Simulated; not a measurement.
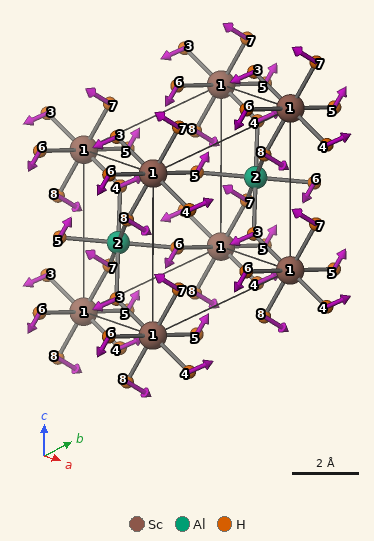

A relaxation of a crystal of ScAlH6 (built on the CuSnF6-2 type type). The starting structure is drawn; purple arrows show the displacements (the part carried along by the change of the cell is left out), at their true length.

A ball-and-stick model of the cell of the calculation, seen slightly off an axis.

Theory: DFT, PBEsol, plane waves, PAW.

The input:
```yaml
crystal:
  lattice:
    - [4.61912137, 0.0, 0.0]
    - [2.20583012, 4.1125164, 0.0]
    - [0.01862789, 2.5132733, 4.31815246]
  atoms:
    - { symbol: Sc, position: [0.0, 0.0, 0.0] }
    - { symbol: Al, position: [0.5, 0.0, 0.5] }
    - { symbol: H, position: [0.75478989, 0.85822676, 0.2459348] }
    - { symbol: H, position: [0.24521011, 0.14177324, 0.7540652] }
    - { symbol: H, position: [0.59266468, 0.5261187, 0.73620502] }
    - { symbol: H, position: [0.40733532, 0.4738813, 0.26379498] }
    - { symbol: H, position: [0.113017, 0.13086661, 0.24914201] }
    - { symbol: H, position: [0.886983, 0.86913339, 0.75085799] }
kpoints:
  mp_grid: { grid: [6, 6, 6] }
hamiltonian:
  xc: pbesol
scf:
  occupations: { method: fermi_dirac, width: 0.03 }
relax:
  f_tol: 0.01
  cell: {}
  max_steps: 120
output:
  write_density: true
  write_potential: true
  elf: true
  volumetric_format: npy
```

Run as
```bash
dft run input.yaml --threads 4 --pin off --max-ram 4608MiB --backend cpu --events-out ev --progress --plain --runs-dir out
```

### Atoms of which element are displaced furthest, and by how much?

Hydrogen: up to 1.05 Å, against 0.00 Å for scandium.

### Describe the change and its energy.

The energy falls by 204 meV per atom in 35 accepted moves (40 points after the start). The largest force component goes from 1.4 to 0.00068 eV/Å. Pressure: −0.52 GPa at the start and 0.01 GPa at the end. The line search rejected the trial steps at points 9, 17, 18 of the run, counted from 0. The SCF was repeated twice at an unchanged geometry on a basis and grid sized afresh for the cell, which shifted the energy by 0.9 meV per atom at most. The largest moves relative to the cell, 1.05 Å, are those of H7 and H8. H7 goes along [1 −2 2]. Sc and Al stay in place. Cell: a 4.619 → 5.062 Å (+9.6 %), b 4.667 → 3.865 Å (−17.2 %), c 4.996 → 3.865 Å (−22.6 %), α 63.6° → 81.8°, β 89.8° → 77.5°, γ 61.8° → 49.1°. Volume −32.0 %. Among the contacts that change: Sc1–H3 4.349 → 2.144 Å, Sc1–H7 3.601 → 2.142 Å, Sc1–H5 3.312 → 2.141 Å, Sc1–Al2 3.396 → 2.832 Å. New near contacts form, among them: Sc1–H3 (4.35 → 2.14 Å), Sc1–H4 (4.35 → 2.14 Å), Sc1–H5 (3.31 → 2.14 Å), Sc1–H6 (3.31 → 2.14 Å). Bond angles that change, for instance: Sc1–H4–Al2 137.5° → 93.5°, H5–Sc1–H7 91.1° → 119.2°, H5–Sc1–H8 88.9° → 60.8°. The space group (tolerance 0.01 Å) goes from P-1 (No. 2) to R-3 (No. 148).

Cost: the PBEsol relaxation behind this (8 atoms in its input) took 1.8 min of wall time on 4 threads of Arm Neoverse V1, with a peak memory of 0.5 GiB. The host was shared, so the time is rough. The program was a development build.
